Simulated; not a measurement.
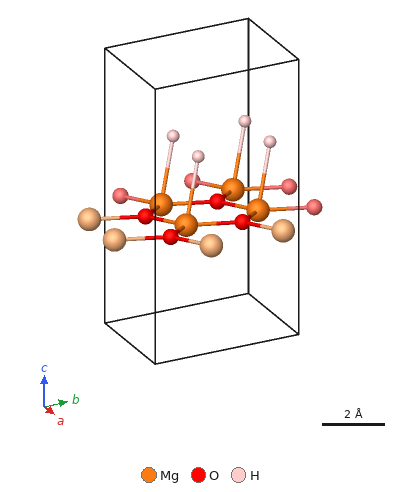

The structure (ball-and-stick view of the 2 × 2 repeat of the cell, with the vacuum cut short, seen slightly off an axis; neighbours outside the cell are drawn fainter). Near neighbours in the crystal (not all of them lie inside the picture): Mg has 1 H at 2.28 Å and 3 O at 1.90 Å; O has 3 Mg at 1.90 Å; H has 1 Mg at 2.28 Å.

**Single-point calculation of MgHO**

System: MgHO (slab, 3 atoms in the cell).
Method: DFT, PBE, dispersion d3bj, plane waves, PAW, PAW set soft_1, spin-polarised.

Output:
```
Warning: the band count 10 (scf.n_extra_bands) hosts the net moment |M| = 1.0000 μB (N_el = 17) but caps the reachable moment at 2·n_bands − N_el = 3.0000 μB, below the 13 bands that the automatic rule leaves for it — a moment growing past the seed, or the majority channel's smearing tail, pins there with fewer empty majority states than that count leaves; raise or omit scf.n_extra_bands unless the cap is intended
Warning: scf.convergence.dr2_threshold = 1e-4 eV is looser than this run's default, which is 1e-7 eV or tighter. The error in the forces grows as the threshold's square root, so leave the key out unless less accurate forces are enough
scf.n_extra_bands = 1 over 9 filled bands (N_el = 17.0): the run solves 10 bands
Engine: dft, aarch64-unknown-linux-gnu
Pseudopotentials: kind: paw
Pseudopotential: Mg, paw, valence charge 10, recommended cutoff 420 eV (normal), [file]
Pseudopotential: O, paw, valence charge 6, recommended cutoff 420 eV (normal), [file]
Pseudopotential: H, paw, valence charge 1, recommended cutoff 420 eV (normal), [file]
Functional definition: PBE
  parameter kappa = 0.804
  parameter beta = 0.06672455060314922
  exchange = pbe_x(kappa = kappa, mu = beta*pi^2/3)
  correlation = pbe_c(beta = beta)
Crystal: 3 atoms, lattice volume = 145.695 Å³
Basis set: ecut = 420 eV, 2907 PW (Γ), exchange–correlation on 48×48×216 points (8 copies of the dense FFT grid, shifted against one another)
Bands: 10, of which v1, the nominal top of the filled ones, is band 9 counted from 1 (8 counted from 0)
Symmetry: 1 space group operations
k-points: 41 of 81 (time reversal used)
Non-local potential: Mg, projectors of the file, l = 0: 3, l = 1: 2, l = 2: 1
Non-local potential: O, projectors of the file, l = 0: 2, l = 1: 2, l = 2: 1
Non-local potential: H, projectors of the file, l = 0: 2, l = 1: 1
PAW form: soft (Blöchl's): semilocal exchange-correlation on the pseudo side does not see the compensation charge
PAW one-centre angular grid: Mg, 110 points (default); XC on 64 Gauss nodes
PAW one-centre angular grid: O, 110 points (default); XC on 64 Gauss nodes
PAW one-centre angular grid: H, 110 points (default); XC on 64 Gauss nodes
Initial density: superposition of atomic densities (neutral atoms: chi_scale 0, normalization atom)
Starting moments: Σ|m| = 1 μB on 1 of 3 sites
Initial wavefunctions: pseudopotential atomic-orbital guess
Functional: x = pbe(κ = 0.804, μ = 0.2195149727645171), c = pbe(β = 0.06672455060314922)
SCF iter   1: F=—  HF=-2510.341677 eV  |F-HF|=—  |Δ(HF+E_count)|=         —  Δρ=4.04e-2 (↑4.04e-2 ↓3.86e-2)  dr2=1.12e1  dr2_m=6.57e-3  M=1.000 μB ∫|m|=1.003 μB  β_m=1.00  ethr=3.10e-3  p=0.000 e·Å  D=5.98e-6 V/Å  ΔV_dip=-0.00 eV  dr2_dipole=6.72e-3  V_vac-E_F(+/−)=7.47/7.47 eV  ⟨swp⟩=6.3  Hψ=5806  notcnv=0
efield: sawtooth ramp at fractional position 0.8095 (placed from the atoms, in the widest stretch of the axis that holds none; the zero of the levels goes with the place), width 0.0400; the density the first Hamiltonian is built on has a dipole p = 0.000 e·Å; the dipole correction subtracts the counter field D = 5.98e-6 V/Å, which shifts the + side's vacuum level by -0.00 eV against the − side's; the planar-averaged density in the ramp window peaks in size at 8.8e-6 e/Å³
preconditioner: auto → none  [insulator: Δε(μ)=1.559 eV  Ē_g=9.491 eV  σ=0.050 eV  W_gap=1.00  n_scr=8 (ndim 8)  ℏωp=8.1 eV  f_vac=0.628  D(μ)=0.00/eV (n_scr^D=0)  ε∞_Penn≈1.7]
SCF iter   2: F=—  HF=-2508.434216 eV  |F-HF|=—  |Δ(HF+E_count)|=    1.91e0  Δρ=4.32e-2 (↑3.54e-2 ↓4.32e-2)  dr2=6.79e0  dr2_m=3.82e-2  M=0.995 μB ∫|m|=1.023 μB  β_m=0.50  ethr=3.10e-3  p=0.052 e·Å  D=6.46e-2 V/Å  ΔV_dip=-1.00 eV  dr2_dipole=1.32e-1  V_vac-E_F(+/−)=3.43/4.43 eV  ⟨swp⟩=3.8  Hψ=2517  notcnv=0  κ⁻¹=1.0e0(r=1)
SCF iter   3: F=—  HF=-2507.165877 eV  |F-HF|=—  |Δ(HF+E_count)|=    1.27e0  Δρ=5.65e-3 (↑5.01e-3 ↓5.65e-3)  dr2=3.25e-1  dr2_m=2.49e-3  M=1.000 μB ∫|m|=1.015 μB  β_m=1.00  ethr=3.10e-3  p=-0.078 e·Å  D=-9.65e-2 V/Å  ΔV_dip=1.50 eV  dr2_dipole=1.68e-2  V_vac-E_F(+/−)=6.50/5.01 eV  ⟨swp⟩=3.3  Hψ=2137  notcnv=0  κ⁻¹=3.9e-2(r=2)
SCF iter   4: F=—  HF=-2507.101526 eV  |F-HF|=—  |Δ(HF+E_count)|=   6.44e-2  Δρ=2.84e-3 (↑2.84e-3 ↓2.67e-3)  dr2=4.60e-2  dr2_m=6.35e-4  M=1.000 μB ∫|m|=1.022 μB  β_m=1.00  ethr=1.91e-3  p=-0.024 e·Å  D=-2.94e-2 V/Å  ΔV_dip=0.46 eV  dr2_dipole=1.75e-5  V_vac-E_F(+/−)=5.59/5.13 eV  ⟨swp⟩=2.5  Hψ=1567  notcnv=0  κ⁻¹=4.9e-3(r=3)
SCF iter   5: F=—  HF=-2507.110707 eV  |F-HF|=—  |Δ(HF+E_count)|=   9.18e-3  Δρ=2.63e-3 (↑9.68e-4 ↓2.63e-3)  dr2=3.89e-2  dr2_m=1.23e-3  M=1.000 μB ∫|m|=1.028 μB  β_m=2.00  ethr=2.71e-4  p=-0.021 e·Å  D=-2.66e-2 V/Å  ΔV_dip=0.41 eV  dr2_dipole=4.35e-3  V_vac-E_F(+/−)=5.09/4.68 eV  ⟨swp⟩=3.1  Hψ=1526  notcnv=0
Mixer restart at iter 5: flushing history
spin-set hold released at iteration 5 (site moments contracting): the magnetisation degrees of freedom join the quasi-Newton model from the next iteration; the mixer history was flushed
SCF iter   6: F=—  HF=-2507.104660 eV  |F-HF|=—  |Δ(HF+E_count)|=   6.05e-3  Δρ=3.29e-3 (↑1.54e-3 ↓3.29e-3)  dr2=2.66e-2  dr2_m=2.27e-3  M=1.000 μB ∫|m|=1.029 μB  β_m=2.00  ethr=2.29e-4  p=-0.063 e·Å  D=-7.86e-2 V/Å  ΔV_dip=1.22 eV  dr2_dipole=1.62e-3  V_vac-E_F(+/−)=5.77/4.56 eV  ⟨swp⟩=3.0  Hψ=1757  notcnv=0  κ⁻¹=1.0e0(r=1)
SCF iter   7: F=—  HF=-2507.102014 eV  |F-HF|=—  |Δ(HF+E_count)|=   2.65e-3  Δρ=2.60e-4 (↑2.60e-4 ↓2.51e-4)  dr2=5.21e-4  dr2_m=1.31e-5  M=1.000 μB ∫|m|=1.027 μB  β_m=2.00  ethr=1.57e-4  p=-0.049 e·Å  D=-6.11e-2 V/Å  ΔV_dip=0.95 eV  dr2_dipole=1.50e-4  V_vac-E_F(+/−)=5.55/4.60 eV  ⟨swp⟩=2.6  Hψ=1511  notcnv=0  κ⁻¹=6.7e-2(r=2)
SCF iter   8: F=—  HF=-2507.101995 eV  |F-HF|=—  |Δ(HF+E_count)|=   1.94e-5  Δρ=1.44e-4 (↑1.44e-4 ↓1.15e-4)  dr2=1.80e-4  dr2_m=4.62e-6  M=1.000 μB ∫|m|=1.028 μB  β_m=2.00  ethr=3.06e-6  p=-0.044 e·Å  D=-5.42e-2 V/Å  ΔV_dip=0.84 eV  dr2_dipole=3.56e-5  V_vac-E_F(+/−)=5.52/4.68 eV  ⟨swp⟩=2.0  Hψ=1229  notcnv=0  κ⁻¹=9.3e-3(r=3)
SCF iter   9: F=-2507.101973 eV  HF=-2507.101970 eV  |F-HF|=3.23e-6  |Δ(HF+E_count)|=   2.46e-5  Δρ=3.86e-5 (↑3.86e-5 ↓3.58e-5)  dr2=5.69e-6  dr2_m=7.09e-7  M=1.000 μB ∫|m|=1.028 μB  ethr=5.88e-7  p=-0.045 e·Å  D=-5.63e-2 V/Å  ΔV_dip=0.87 eV  dr2_dipole=9.05e-8  V_vac-E_F(+/−)=5.54/4.67 eV  ⟨swp⟩=5.2  Hψ=5107  notcnv=0
SCF 1 converged in 9 iterations: F = -2507.101973 eV  dr2 = 5.69e-6
  greatest PAW one-centre occupation: 1.000 electrons in one spin orbital (limit 2), on the Mg atom at site 0 (counted from 0), in its partial waves of l = 1
solved again in the potential of the output density, both published band edges hold within their bars, but not every published eigenvalue does: in spin ↑, 30 eigenvalues moved, the lowest at band 6; the one that moved furthest (k=13, band 7), published at -4.497 eV, moved by -0.011 eV, against a bar of 0.010 eV; in spin ↓, 41 eigenvalues moved, the lowest at band 4; the one that moved furthest (k=26, band 4), published at -18.850 eV, moved by -0.011 eV, against a bar of 0.010 eV (bands and k-points counted from 0; bands.shift_under_output_density.table_levels in the report). At each k-point, in each spin channel, the i-th published eigenvalue, in ascending order, is compared with the i-th on the output side: "moved" is said of an eigenvalue by its index, where the two differ by more than its bar. The level there was still moving when the self-consistency loop ended, or the two rows pair different levels: a move about equal to the distance to the next published one (band + 1 or band - 1 at that k-point) is a sign that the rows do. An eigenvalue that was not read stands at or over a band that did not come within the tolerance in that solve, or its shift or its bar came out as no number: whether it is settled is not known. No published value changes. The gap rests on the edges (bands.shift_under_output_density.edges has each edge's value on the output side and its bar; band_edges_ev has the published values)
this state was not tested for a lower state beside it, because the mixer in use, unlike msr1, does not test its closes by its own steps (another_mixer; see scf.mixing.algorithm and scf.lower_state_search)
SCF converged after 9 iterations
Magnetization: 1.0000 μB (9.0000 up, 8.0000 down)
Absolute magnetization: 1.0279 μB (∫|ρ↑−ρ↓|, with the PAW one-centre terms)
Spin contamination: 0.0027 ħ² per cell (⟨S²⟩ above its minimum at these occupations)
Per-site moments (μB) at R_I (Å): [(0.0005701477615183121, 0.784612267261539), (0.10702327796647608, 0.784612267261539), (0.6828629033034028, 0.9407546569050272)]
Free energy (F): -2507.101973 eV
Harris-Foulkes:  -2507.101970 eV  (|F-HF|=3.23e-6)
Internal energy: -2507.101973 eV  (E = F + TS)
E sigma→0 (E₀):  -2507.101973 eV
Fermi energy:    -3.253521 eV
Dipole field:    D = -0.056765 V/Å  (p = -0.045705 e·Å, saw-weighted, corrected)
Work function:   Φ+ = 5.5446 eV   Φ− = 4.6648 eV
Levels:          The Fermi level and band energies are counted from a zero that moves with the ramp; work functions are not
--- Per-component energies (eV) ---
  E_band       = -482.016706
  E_kinetic    = 252.017681
  E_local      = -7385.896014  (includes V_loc(G=0)·N_el)
  E_nonlocal   = 247.792132
  E_hartree    = 3313.701258
  E_xc         = -106.945283
  E_vxc        = -136.831538  (∫ρ·V_xc dr)
  E_paw        = -463.405742  (= ΣΔE_a)
  E_vpaw       = -85.649605  (= ΣTr[D̂ρ^β])
  E_aug_tail   = -0.000285  (compensation charges beyond the density's cutoff)
  E_efield     = 0.001297  (sawtooth field / dipole correction)
  E_vefield    = -0.939793  (∫n·V_field dr)
  E_ewald      = 1635.861802
  E_disp       = -0.228820  (pairwise vdW)
  E_smearing   = -0.000000  (= −TS)
  E_closure    = -0.000000  (closes the sum)
  Σ components = -2507.101973   (vs F -2507.101973, Δ=0.00e0)
--- Forces (eV/Å), atoms counted from 1 ---
  atom   1  Mg     0.01267588    -0.02467486     0.31890115
  atom   2  O     -0.00682113    -0.01812375    -0.30987975
  atom   3  H     -0.00587246     0.04286901    -0.00927784
  max |Σ_I F_I| component: 2.56e-4 eV/Å
--- Band table (eV; the first three rows and the last of 82) ---
  k-point 0 ↑: bands = ["-75.9527", "-42.8359", "-42.6421", "-42.6415", "-19.5245", "-6.9710", "-4.4822", "-4.4582", "-4.4477", "0.0166"]
  k-point 1 ↑: bands = ["-75.9525", "-42.8355", "-42.6456", "-42.6427", "-19.4752", "-6.8565", "-4.8221", "-4.4797", "-4.3126", "0.2886"]
  k-point 2 ↑: bands = ["-75.9520", "-42.8348", "-42.6553", "-42.6450", "-19.3480", "-6.5843", "-5.3124", "-4.5470", "-4.1923", "0.9803"]
  k-point 40 ↓: bands = ["-75.9508", "-42.8319", "-42.6715", "-42.6515", "-18.9438", "-6.1323", "-4.7210", "-4.2569", "-0.9649", "2.7782"]
```

This output came from the following input.

The input:
```yaml
crystal:
  lattice:
    - [3.2945171183, 0.0, 0.0]
    - [-1.6472585592, 2.8531355176, 0.0]
    - [0.0, 0.0, 15.5]
  atoms:
    - { symbol: Mg, position: [0.3333333333, 0.6666666667, 0.2580645161] }
    - { symbol: O, position: [0.6666666667, 0.3333333333, 0.2580645161] }
    - { symbol: H, position: [0.3333333333, 0.8333333333, 0.4008729731], spin: 1.0 }
kpoints:
  mp_grid: { grid: [9, 9, 1] }
hamiltonian:
  xc: pbe
  pseudopotentials: { kind: paw, paw: { folder: soft_1 } }
  dispersion: d3bj
scf:
  occupations: { method: gaussian, width: 0.05 }
  mixing: { algorithm: anderson, beta: 0.5 }
  convergence: { dr2_threshold: 0.0001 }
  n_extra_bands: 1
output:
  forces: true
  eigenvalues: true
magnetization:
  spin_polarized: true
efield:
  axis: 3
  dipole_correction: true
  ramp_width: 0.04
```

Run as:
```bash
dft run input.yaml --threads 1 --pin off --max-ram 3072MiB --backend cpu --events-out ev --progress --plain --runs-dir out
```

Results in brief:

- outcome: converged
- electrons treated: 17
- free energy: −2507.1020 eV
- Fermi energy: −3.254 eV
- gap on the k-point mesh: 1.34 eV
- net moment of the cell: 1.00 μB
- integrated absolute moment: 1.03 μB
- largest force (length of the vector): 0.320 eV/Å
- hardware: 1 thread of Arm Neoverse V1, 24 GiB of memory available, shared host
- wall time: 18 s
- peak memory: 0.43 GiB

Notes:

Settings chosen away from the usual ones: scf.mixing.algorithm set to anderson; scf.mixing.beta set to 0.5; scf.convergence.dr2_threshold set to 0.0001; scf.n_extra_bands set to 1; basis.ecutwfc removed. These settings are looser than, or depart from, a standard set-up, so the numbers are not reference values for this system. Notes on the run: the SCF threshold is loose for the printed forces; the state was not tested for a lower one.
